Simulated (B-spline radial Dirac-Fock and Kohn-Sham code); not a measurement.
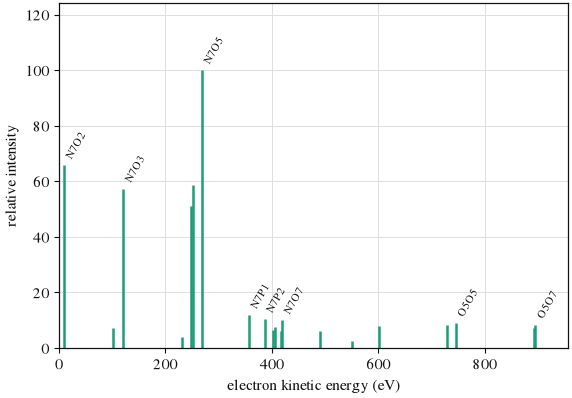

Auger and Coster–Kronig groups that fill an N5 (4d5/2) hole, as sticks. Kinetic energies count from the vacuum level; very weak lines are left out. The figure is for nobelium in charge state +2 (No²⁺), configuration [Rn] 5f14, inside a Watson sphere of charge −2 and radius 2.4 Å that stands in for a crystal. Computed with a B-spline radial atomic code: independent-particle Coulomb rates on relativistic LDA orbitals, configuration-average energies from Dirac–Fock. Widths ruled by Coster–Kronig decay come out up to twice the measured ones in this model.

**How wide is the N5 level from this decay?**

The non-radiative width is 7.02 eV.
